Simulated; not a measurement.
# Au on Al(110), quarter in the top layer, both faces: core shifts and d bands

How do strain and neighbours shift the levels in Au on Al(110), quarter in the top layer, both faces? Spin–orbit coupling is left out of the bands throughout.

Method: DFT, PBEsol, plane-wave PAW, default files, scalar-relativistic.

## (1) Starting point

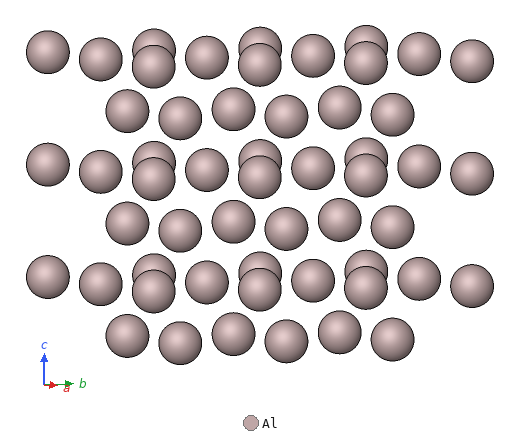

The starting structure, seen from the side, with the c axis up (aluminium light grey). 2×3×1 cells are drawn. Some periodic images of atoms are drawn too.

The cell holds 6 atoms: 6 Al. Its edges and angles: a = 4.040 Å, b = 2.857 Å, c = 21.142 Å, α = 90.0°, β = 90.0°, γ = 90.0°. It derives from Al. Vacuum lies along c.

## (2) The clean face

The clean face is the reference for what the added atoms change.

File input.yaml:

```yaml
crystal:
  lattice:
    - [4.04, 0.0, 0.0]
    - [0.0, 2.856711396, 0.0]
    - [0.0, 0.0, 21.14177849]
  atoms:
    - { symbol: Al, position: [0.0, 0.0, 0.668902027] }
    - { symbol: Al, position: [0.5, 0.5, 0.601341216] }
    - { symbol: Al, position: [0.0, 0.0, 0.533780405] }
    - { symbol: Al, position: [0.5, 0.5, 0.466219595] }
    - { symbol: Al, position: [0.0, 0.0, 0.398658784] }
    - { symbol: Al, position: [0.5, 0.5, 0.331097973] }
kpoints:
  mp_grid: { grid: [10, 14, 1] }
scf:
  occupations: { method: fermi_dirac, width: 0.05 }
  n_extra_bands: 12
hamiltonian:
  xc: pbesol
  pseudopotentials: { kind: paw }
output:
  forces: true
  write_potential: true
  volumetric_format: []
  efg: { contact_densities: true }
  dos:
    projected: true
    de: 0.05
    e_range: [-30, 12]
    method: { smearing: { sigma: 0.1, scheme: gaussian } }
relax:
  f_tol: 0.03
  max_steps: 50
  constraints: [{ sites: [3] }]
```

Started as:

```
$ dft run input.yaml --threads 4 --pin off --max-ram 12288MiB --backend cpu --events-out ev --progress --plain --runs-dir out
```

Numbers of over 12 decimals in the logs are rounded to 6 here.

Log:

```text
Warning: crystal.symmetry: narrowed to the stabiliser of the relax constraints — unitary ops 8 → 4; lowered at sites 2, 3 (the operations that carried what is held of a site onto what its image site leaves free; the constrained walk keeps no symmetry that its constraints do not admit)
scf.n_extra_bands = 12 over 9 filled bands (N_el = 18.0): the run solves 21 bands
Engine: dft, aarch64-unknown-linux-gnu
Pseudopotentials: kind: paw
Pseudopotential: Al, paw, valence charge 3, recommended cutoff 420 eV (normal), Al.paw
Functional definition: PBEsol
  exchange = pbesol_x
  correlation = pbesol_c
Crystal: 6 atoms, lattice volume = 244.000 Å³
Basis set: ecut = 420 eV, 4783 PW (Γ), exchange–correlation on 60×40×288 points (8 copies of the dense FFT grid, shifted against one another)
Bands: 21, of which v1, the nominal top of the filled ones, is band 9 counted from 1 (8 counted from 0)
Symmetry: 4 space group operations
k-points: 48 of 140
Non-local potential: Al, projectors of the file, l = 0: 2, l = 1: 2, l = 2: 1
PAW form: soft (Blöchl's): semilocal exchange-correlation on the pseudo side does not see the compensation charge
PAW frozen core: Al, regenerated for the run's functional, and the local potential with it (the file was generated under x = pbe(κ = 0.804, μ = 0.219515), c = pbe(β = 0.066725))
PAW one-centre angular grid: Al, 110 points (default); XC on 64 Gauss nodes
Initial density: superposition of atomic densities (neutral atoms: chi_scale 0, normalization atom), corrected by the library's trained network
Initial wavefunctions: pseudopotential atomic-orbital guess
Functional: x = pbesol(κ = 0.804, μ = 0.123457), c = pbesol(β = 0.046)
SCF iter   1: F=—  HF=-3145.512115 eV  |F-HF|=—  |Δ(HF+E_count)|=         —  Δρ=1.53e-3  dr2=1.48e-2  ethr=1.77e-3  ⟨swp⟩=8.5  Hψ=7057  notcnv=0  defer=47
preconditioner: auto → LDOS  [metal: Δε(μ)=0.005 eV  Ē_g=7.705 eV  σ=0.050 eV  W_gap=0.03  n_scr=20 (ndim 8)  ℏωp=10.1 eV  f_vac=0.450  D(μ)=4.29/eV (n_scr^D=22)  β→1.0]
SCF iter   2: F=—  HF=-3145.511105 eV  |F-HF|=—  |Δ(HF+E_count)|=   1.01e-3  Δρ=4.78e-4  dr2=9.60e-4  ethr=8.25e-5  ⟨swp⟩=2.7  Hψ=2001  notcnv=0  defer=172
SCF iter   3: F=—  HF=-3145.511277 eV  |F-HF|=—  |Δ(HF+E_count)|=   1.71e-4  Δρ=1.67e-4  dr2=2.24e-4  ethr=5.34e-6  ⟨swp⟩=2.3  Hψ=1395  notcnv=0  defer=172
iter 4 did not close the SCF: its close was put off for the readings that it lacked (scf_convergence_deferred on its scf_iter line)
SCF iter   4: F=-3145.511256 eV  HF=-3145.511262 eV  |F-HF|=5.85e-6  |Δ(HF+E_count)|=   1.48e-5  Δρ=4.50e-5  dr2=1.36e-5  ethr=1.24e-6  ⟨swp⟩=2.6  Hψ=1287  notcnv=0  defer=172
iter 5 did not close the SCF: its close was put off for the readings that it lacked (scf_convergence_deferred on its scf_iter line)
SCF iter   5: F=-3145.511263 eV  HF=-3145.511263 eV  |F-HF|=4.72e-8  |Δ(HF+E_count)|=   7.61e-7  Δρ=7.57e-6  dr2=3.24e-7  ethr=7.58e-8  ⟨swp⟩=2.4  Hψ=1321  notcnv=0  defer=172
SCF iter   6: F=-3145.511263 eV  HF=-3145.511263 eV  |F-HF|=4.04e-9  |Δ(HF+E_count)|=   1.96e-7  Δρ=1.78e-6  dr2=1.84e-8  ethr=1.80e-9  ⟨swp⟩=13.4  Hψ=7452  notcnv=0
SCF 1 converged in 6 iterations: F = -3145.511263 eV  dr2 = 1.84e-8
  greatest PAW one-centre occupation: 0.487 electrons in one spin orbital (limit 2), on the Al atom at site 5 (counted from 0), in its partial waves of l = 0
relax step   1: F+E_penalty+E_count = -3145.51126276 eV  Δ(F+E_penalty+E_count) = +0.000e0 eV  max|allowed force component| = 2.955e-1 eV/Å  Δτ_max = 0.0000 Å  (6 SCF iters, dr2 threshold 2.25e-5 eV, accepted)
Initial density: handed on by an earlier stage of this run
Initial wavefunctions: those handed on with the density
iter 1 solved again at ethr=4.00e-4 eV; its pass at ethr=3.10e-3 eV (dr2=7.20e-2 eV) is discarded
SCF iter   1: F=—  HF=-3145.575674 eV  |F-HF|=—  |Δ(HF+E_count)|=         —  Δρ=2.31e-3  dr2=7.64e-2  ethr=4.00e-4  ⟨swp⟩=1.9  Hψ=5398  notcnv=0  defer=185
preconditioner: auto → LDOS  [metal: Δε(μ)=0.016 eV  Ē_g=7.822 eV  σ=0.050 eV  W_gap=0.08  n_scr=20 (ndim 8)  ℏωp=10.1 eV  f_vac=0.460  D(μ)=3.42/eV (n_scr^D=16)  β→1.0]
SCF iter   2: F=—  HF=-3145.565951 eV  |F-HF|=—  |Δ(HF+E_count)|=   9.72e-3  Δρ=1.06e-3  dr2=6.69e-3  ethr=4.00e-4  ⟨swp⟩=2.9  Hψ=1471  notcnv=0  defer=185
SCF iter   3: F=—  HF=-3145.565429 eV  |F-HF|=—  |Δ(HF+E_count)|=   5.21e-4  Δρ=2.46e-4  dr2=8.05e-4  ethr=3.72e-5  ⟨swp⟩=2.2  Hψ=1430  notcnv=0  defer=188
SCF iter   4: F=—  HF=-3145.565418 eV  |F-HF|=—  |Δ(HF+E_count)|=   1.08e-5  Δρ=6.93e-5  dr2=7.12e-5  ethr=4.47e-6  ⟨swp⟩=2.0  Hψ=1300  notcnv=0  defer=188
SCF iter   5: F=-3145.565411 eV  HF=-3145.565412 eV  |F-HF|=6.28e-7  |Δ(HF+E_count)|=   6.66e-6  Δρ=1.34e-5  dr2=1.75e-6  ethr=3.03e-8  ⟨swp⟩=15.7  Hψ=8125  notcnv=0
SCF 2 converged in 5 iterations: F = -3145.565411 eV  dr2 = 1.75e-6
  greatest PAW one-centre occupation: 0.482 electrons in one spin orbital (limit 2), on the Al atom at site 0 (counted from 0), in its partial waves of l = 0
relax step   2: F+E_penalty+E_count = -3145.56541120 eV  Δ(F+E_penalty+E_count) = -5.415e-2 eV  max|allowed force component| = 1.057e-1 eV/Å  Δτ_max = 0.1549 Å  (5 SCF iters, dr2 threshold 5.46e-6 eV, accepted)
SCF iter   1: F=—  HF=-3145.573706 eV  |F-HF|=—  |Δ(HF+E_count)|=         —  Δρ=1.23e-3  dr2=1.72e-2  ethr=1.12e-3  ⟨swp⟩=4.0  Hψ=3461  notcnv=0  defer=163
preconditioner: auto → LDOS  [metal: Δε(μ)=0.063 eV  Ē_g=7.804 eV  σ=0.050 eV  W_gap=0.30  n_scr=20 (ndim 8)  ℏωp=10.1 eV  f_vac=0.462  D(μ)=3.23/eV (n_scr^D=10)  β→1.0]
SCF iter   2: F=—  HF=-3145.571189 eV  |F-HF|=—  |Δ(HF+E_count)|=   2.52e-3  Δρ=3.79e-4  dr2=1.80e-3  ethr=9.57e-5  ⟨swp⟩=2.2  Hψ=1857  notcnv=0  defer=191
SCF iter   3: F=—  HF=-3145.571121 eV  |F-HF|=—  |Δ(HF+E_count)|=   6.79e-5  Δρ=7.82e-5  dr2=7.71e-5  ethr=1.00e-5  ⟨swp⟩=1.8  Hψ=1082  notcnv=0  defer=191
SCF iter   4: F=—  HF=-3145.571179 eV  |F-HF|=—  |Δ(HF+E_count)|=   5.80e-5  Δρ=2.83e-5  dr2=7.80e-6  ethr=4.29e-7  ⟨swp⟩=2.2  Hψ=1174  notcnv=0  defer=191
SCF iter   5: F=—  HF=-3145.571179 eV  |F-HF|=—  |Δ(HF+E_count)|=   6.67e-7  Δρ=5.71e-6  dr2=2.79e-7  ethr=4.33e-8  ⟨swp⟩=2.2  Hψ=1191  notcnv=0  defer=191
SCF iter   6: F=-3145.571179 eV  HF=-3145.571179 eV  |F-HF|=6.44e-9  |Δ(HF+E_count)|=   6.09e-8  Δρ=1.47e-6  dr2=1.74e-8  ethr=5.56e-10  ⟨swp⟩=14.5  Hψ=6694  notcnv=0
SCF 3 converged in 6 iterations: F = -3145.571179 eV  dr2 = 1.74e-8
  greatest PAW one-centre occupation: 0.480 electrons in one spin orbital (limit 2), on the Al atom at site 5 (counted from 0), in its partial waves of l = 0
relax step   3: F+E_penalty+E_count = -3145.57117869 eV  Δ(F+E_penalty+E_count) = -5.767e-3 eV  max|allowed force component| = 3.429e-2 eV/Å  Δτ_max = 0.0657 Å  (6 SCF iters, accepted)
SCF iter   1: F=—  HF=-3145.571543 eV  |F-HF|=—  |Δ(HF+E_count)|=         —  Δρ=2.35e-4  dr2=7.63e-4  ethr=3.70e-5  ⟨swp⟩=2.0  Hψ=2585  notcnv=0  defer=192
preconditioner: auto → LDOS  [metal: Δε(μ)=0.040 eV  Ē_g=7.793 eV  σ=0.050 eV  W_gap=0.19  n_scr=20 (ndim 8)  ℏωp=10.1 eV  f_vac=0.462  D(μ)=3.26/eV (n_scr^D=10)  β→1.0]
SCF iter   2: F=—  HF=-3145.571454 eV  |F-HF|=—  |Δ(HF+E_count)|=   8.89e-5  Δρ=5.75e-5  dr2=4.88e-5  ethr=4.24e-6  ⟨swp⟩=2.3  Hψ=1726  notcnv=0  defer=192
SCF iter   3: F=—  HF=-3145.571504 eV  |F-HF|=—  |Δ(HF+E_count)|=   5.03e-5  Δρ=1.68e-5  dr2=1.83e-6  ethr=2.71e-7  ⟨swp⟩=1.6  Hψ=1079  notcnv=0  defer=192
SCF iter   4: F=-3145.571505 eV  HF=-3145.571505 eV  |F-HF|=3.32e-8  |Δ(HF+E_count)|=   6.16e-7  Δρ=2.59e-6  dr2=3.35e-8  ethr=5.56e-10  ⟨swp⟩=14.1  Hψ=7028  notcnv=0
SCF 4 converged in 4 iterations: F = -3145.571505 eV  dr2 = 3.35e-8
  greatest PAW one-centre occupation: 0.481 electrons in one spin orbital (limit 2), on the Al atom at site 5 (counted from 0), in its partial waves of l = 0
relax step   4: F+E_penalty+E_count = -3145.57150476 eV  Δ(F+E_penalty+E_count) = -3.261e-4 eV  max|allowed force component| = 2.339e-3 eV/Å  Δτ_max = 0.0126 Å  (4 SCF iters, accepted)
NSCF: frozen V_eff on 48 k-points
the band table was solved once a step of the walk had ended and its energy, with any forces and stress, was formed, with the checks that follow a solve (8396 applications of the Hamiltonian). They found nothing against the state; the energy, forces and stress were not computed again (output.eigenvalues in the input reference)
WARN: The output density's exchange-correlation potential varies sharply where the density is thin. Do not read a vacuum level from v_tot or v_xc, or from such a field of the output density. On a cell that repeats whose density bears no net charge and no dipole along the vacuum's axis use v_es (v_loc + v_h of the components); under efield.dipole_correction with no amplitude use v_es + v_field, which holds any externa [...]
SCF converged after 4 iterations
Free energy (F): -3145.571505 eV
Harris-Foulkes:  -3145.571505 eV  (|F-HF|=3.32e-8)
Internal energy: -3145.544540 eV  (E = F + TS)
E sigma→0 (E₀):  -3145.558023 eV
Entropy (-TS):   -0.026964 eV (-4.494 meV/atom)
Fermi energy:    0.933439 eV
--- Per-component energies (eV) ---
  E_band       = -59.382789
  E_kinetic    = 132.121069
  E_local      = -3157.938783  (includes V_loc(G=0)·N_el)
  E_nonlocal   = 63.439593
  E_hartree    = 1547.551943
  E_xc         = -232.971429
  E_vxc        = -170.379313  (∫ρ·V_xc dr)
  E_paw        = -2728.269744  (= ΣΔE_a)
  E_vpaw       = -21.733901  (= ΣTr[D̂ρ^β])
  E_aug_tail   = -0.000014  (compensation charges beyond the density's cutoff)
  E_ewald      = 1230.407991
  E_core_change = 0.114834  (= ΣΔE_core)
  E_smearing   = -0.026964  (= −TS)
  E_closure    = 0.000000  (closes the sum)
  Σ components = -3145.571505   (vs F -3145.571505, Δ=0.00e0)
--- Forces (eV/Å), atoms counted from 1 ---
  atom   1  Al     0.00000000     0.00000000     0.00162856
  atom   2  Al     0.00000000     0.00000000    -0.00107005
  atom   3  Al     0.00000000     0.00000000    -0.00097874
  atom   4  Al     0.00000000     0.00000000    -0.00157371
  atom   5  Al     0.00000000     0.00000000     0.00233871
  atom   6  Al     0.00000000     0.00000000    -0.00037704
  max |Σ_I F_I| component: 3.23e-5 eV/Å
--- PAW observables at the nuclei: V_zz in 10²¹ V/m², potentials from the cell's mean, atoms counted from 1 ---
  atom   1  Al V_zz =    +1.752219   η = 0.4561   by run symmetry: allowed
            electrostatic potential = -1221.310720 V   contact ρ = 10048.251248 e/Å³
  atom   2  Al V_zz =    +0.750300   η = 0.6926   by run symmetry: allowed
            electrostatic potential = -1221.349478 V   contact ρ = 10045.863813 e/Å³
  atom   3  Al V_zz =    -0.696684   η = 0.2635   by run symmetry: allowed
            electrostatic potential = -1221.430393 V   contact ρ = 10045.337826 e/Å³
  atom   4  Al V_zz =    -0.696415   η = 0.2629   by run symmetry: allowed
            electrostatic potential = -1221.429729 V   contact ρ = 10045.338145 e/Å³
  atom   5  Al V_zz =    +0.751304   η = 0.6909   by run symmetry: allowed
            electrostatic potential = -1221.348302 V   contact ρ = 10045.864926 e/Å³
  atom   6  Al V_zz =    +1.754175   η = 0.4555   by run symmetry: allowed
            electrostatic potential = -1221.309806 V   contact ρ = 10048.252460 e/Å³
--- Band table (eV; the first three rows and the last of 48) ---
  k-point 0: bands = [... 5 lower, -1.5629, -0.6431, -0.3688, 0.8624, 0.8909, 1.2032, 3.1592, 3.3845, ... 8 higher]
  k-point 1: bands = [... 5 lower, -1.4770, -0.5589, -0.2808, 0.9400, 0.9762, 1.2871, 3.2316, 3.4532, ... 8 higher]
  k-point 2: bands = [... 5 lower, -1.2224, -0.3062, -0.0227, 1.1419, 1.2243, 1.5391, 2.9202, 3.4210, ... 8 higher]
  k-point 47: bands = [... 5 lower, -2.3215, -1.9794, -1.9793, -0.5835, -0.5834, 0.3408, 0.3408, 2.2782, ... 8 higher]
--- Relaxed structure (4 steps of the walk, 4 accepted, 0 SCFs on fresh bases) ---
  F+E_penalty+E_count = -3145.57150476 eV   max|allowed force component| = 2.339e-3 eV/Å
  atoms:
    - { symbol: Al, position: [0.0, 0.0, 0.659444] }
    - { symbol: Al, position: [0.5, 0.5, 0.600817] }
    - { symbol: Al, position: [0.0, 0.0, 0.528771] }
    - { symbol: Al, position: [0.5, 0.5, 0.466219595] }
    - { symbol: Al, position: [0.0, 0.0, 0.394148] }
    - { symbol: Al, position: [0.5, 0.5, 0.335520] }
```

Elapsed: 15 s, on 4 threads of Arm Neoverse V2, shared host; peak memory 0.6 GiB.

Relaxation path:

```tsv
step	energy less that of the first step (eV)	largest force component (eV/Å)
1	0.0000	0.2955
2	-0.0541	0.1057
3	-0.0599	0.0343
4	-0.0602	0.0023
```

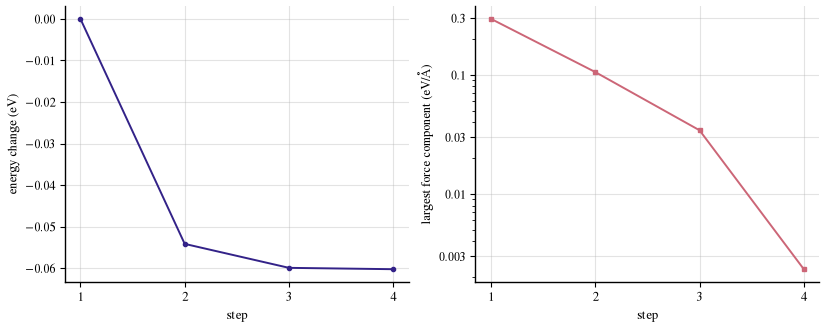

Energy and largest force along the relaxation.

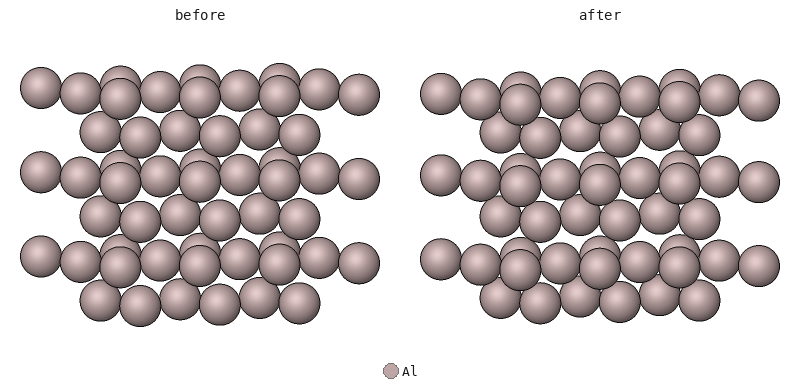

Before and after, at one scale.

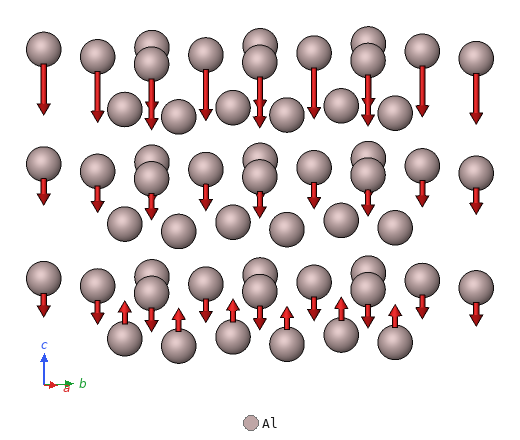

Displacements in the relaxation, exaggerated; the longest in the cell stands for 0.20 Å. 2×3×1 cells are drawn. Some periodic images of atoms are drawn too.

The atoms that moved most (Å):

```tsv
atom	dx	dy	dz	length
Al1	0.000	0.000	-0.200	0.200
Al3	0.000	0.000	-0.106	0.106
Al5	0.000	0.000	-0.095	0.095
Al6	0.000	0.000	0.093	0.093
Al2	0.000	0.000	-0.011	0.011
```

The relaxed structure:

```cif
data_structure
_symmetry_space_group_name_H-M 'P 1'
_symmetry_Int_Tables_number 1
_cell_length_a 4.0400
_cell_length_b 2.8567
_cell_length_c 21.1418
_cell_angle_alpha 90.000
_cell_angle_beta 90.000
_cell_angle_gamma 90.000
_cell_volume 244.00
loop_
_atom_site_label
_atom_site_type_symbol
_atom_site_fract_x
_atom_site_fract_y
_atom_site_fract_z
_atom_site_occupancy
Al1 Al 0.00000 0.00000 0.65944 1
Al2 Al 0.50000 0.50000 0.60082 1
Al3 Al 0.00000 0.00000 0.52877 1
Al4 Al 0.50000 0.50000 0.46622 1
Al5 Al 0.00000 0.00000 0.39415 1
Al6 Al 0.50000 0.50000 0.33552 1
```

This step gave:

```yaml
free_energy: -3145.5715 eV
energy_at_zero_smearing: -3145.5580 eV
smearing_term_ts: 0.02696 eV
fermi_energy: 0.9334 eV
symmetry_operations: 4
zero_of_energy: Fermi level
share_of_occupied_states_in_no_projected_shell: 0.0161 of the occupied states in the window
dos_at_the_fermi_level: 3.291 states/eV/cell
work_function_upper_face: 3.932 eV
work_function_lower_face: 3.932 eV
```

This run's widths, added to any smearing of the DOS itself: Gaussian 0.45 eV, Lorentzian 0.05 eV plus 0.03 an eV of depth. Table of intensity by binding energy, zero at the Fermi level; values in % of the maximum within 13 eV:

```tsv
binding energy (eV)	21.2 eV	100 eV	900 eV	1486.7 eV	8047.8 eV
-1	1.25	1.14	1.32	1.34	1.32
0	61.0	53.8	65.8	67.8	68.4
1	72.3	69.3	74.2	74.0	70.9
2	98.5	98.2	98.7	96.9	90.2
3	82.0	77.0	85.1	85.5	82.9
4	80.3	70.2	86.8	89.5	90.5
5	80.2	70.4	86.4	88.9	89.5
6	62.7	54.6	67.9	70.0	70.8
7	60.9	52.2	66.4	68.7	69.9
8	43.4	37.3	47.2	48.8	49.6
9	41.6	34.2	46.3	48.5	50.3
10	26.9	20.7	30.9	32.9	35.0
11	10.6	7.34	12.7	13.8	15.2
12	-	1.19	1.76	1.88	2.00
```

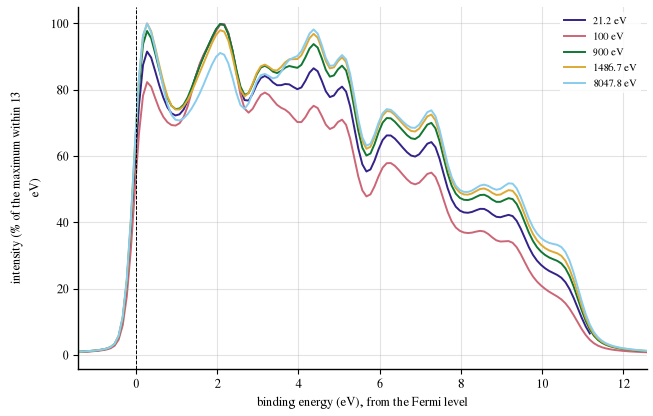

Intensity, plotted against binding energy.

From the Fermi level. The planar mean, electrostatic potential by z:

```tsv
z (Å)	planar mean, electrostatic potential (eV)
0	3.93
2	3.93
4	3.92
6	1.80
8	-5.63
10	-4.56
12	-4.47
14	-3.98
16	3.73
18	3.93
20	3.93
```

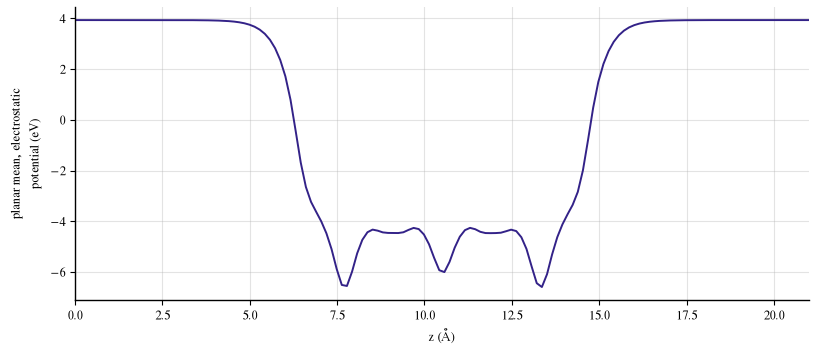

Planar mean, electrostatic potential, plotted against z.

Recipe: projected DOS times atomic cross section and asymmetry factor (unpolarised light, 90° from the beam), occupied states only, Fermi edge at 77 K, a Lorentzian width of 0.05 eV growing by 0.03 eV per eV of binding energy, and a resolution of 0.45 eV. Each atom is damped by exp[−depth/(λ cos θ)], θ = 0° from the normal, λ from the universal curve. Curves are cut 10 eV under the photon energy, above any shell that the free atom's threshold puts out of reach, or at the lower edge of the window: 11.2 eV at 21.2 eV, 12.6 eV at 100 eV, 12.6 eV at 900 eV, 12.6 eV at 1486.7 eV and 12.6 eV at 8047.8 eV. Matrix elements of the solid and inelastic losses aren't modelled, nor non-dipole terms, which matter above 3 keV.

Share of each shell in the spectrum's area (%), by photon energy:

```tsv
shell	21.2 eV	100 eV	900 eV	1486.7 eV	8047.8 eV
Al 3s	63.5	41.6	76.2	84.0	96.7
Al 3p	36.5	58.4	23.8	16.0	3.3
```

At the Fermi level the DOS is 3.29 states/eV a cell, and on the broadened curves Al 3p holds 59 % of the total there.

(Part 1 of 4 ends here.)

[Logs are printed without paths, hosts, clocks, repeated set-up lines and the standing remarks that a program may print on its own settings, such as how far it seeks lower states.]

[Hosts, paths, dates, database ids (printed as entryN), source tags and the programs' standing remarks are cut or masked in the printed files.]

[Maps of the electrostatic potential energy from the program leave out the sawtooth potential of an applied field or a dipole correction, so their vacuum need not be flat; work functions include it.]
